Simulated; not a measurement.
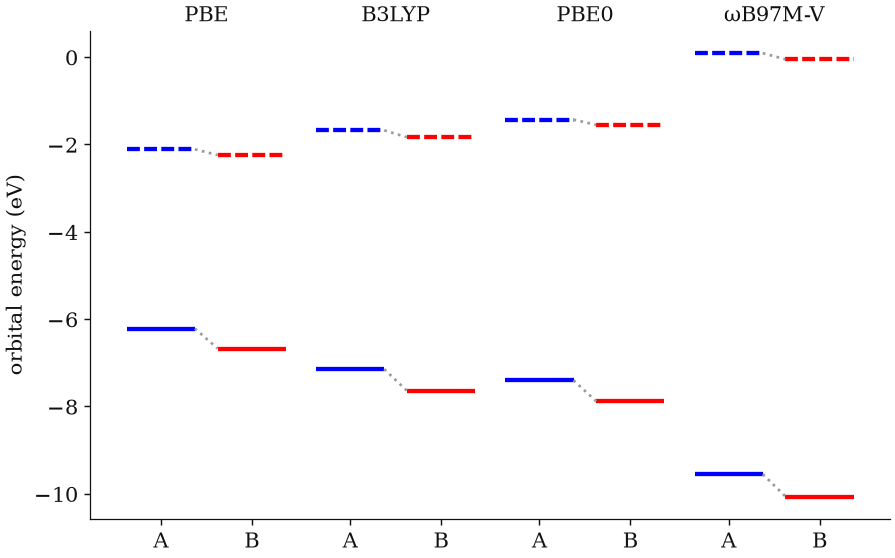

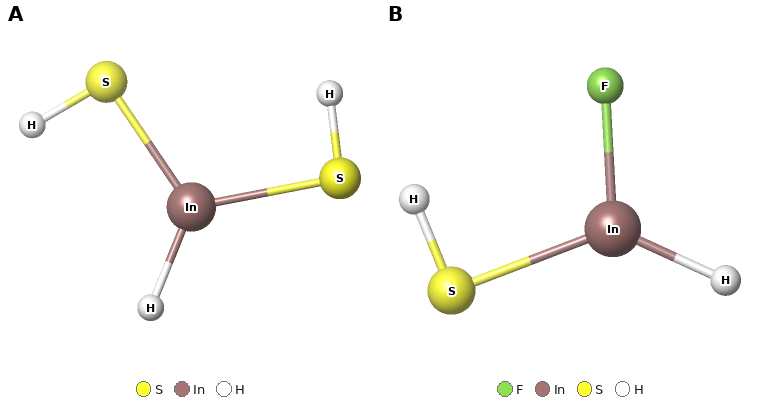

One change: A, InH₃S₂ (SMILES [SH][InH][SH]), becomes B, InH₂SF (SMILES [F][InH][SH]). SH on In is replaced by F. HOMO (solid) and LUMO (dashed) computed in def2-TZVPP at PBE0-D4/def2-TZVP geometries, both minima by their frequencies, gas phase. Empty levels above zero depend strongly on the basis.

> What does the change do to HOMO and LUMO?

PBE: the HOMO falls by 0.46 eV, the LUMO falls by 0.13 eV, and the separation goes from 4.11 to 4.43 eV. B3LYP: the HOMO falls by 0.50 eV, the LUMO falls by 0.16 eV, and the separation goes from 5.47 to 5.81 eV. PBE0: the HOMO falls by 0.48 eV, the LUMO falls by 0.12 eV, and the separation goes from 5.97 to 6.33 eV. ωB97M-V: the HOMO falls by 0.51 eV, the LUMO falls by 0.14 eV, and the separation goes from 9.64 to 10.01 eV.

> Do the functionals agree on the effect?

They agree on the direction for both levels; the HOMO shift lies between −0.51 and −0.46 eV and the LUMO shift between −0.16 and −0.12 eV, while the separations themselves differ by up to 5.6 eV between functionals.

Caveats: core potentials past krypton; spin-orbit coupling is left out, and with In it can shift these values.
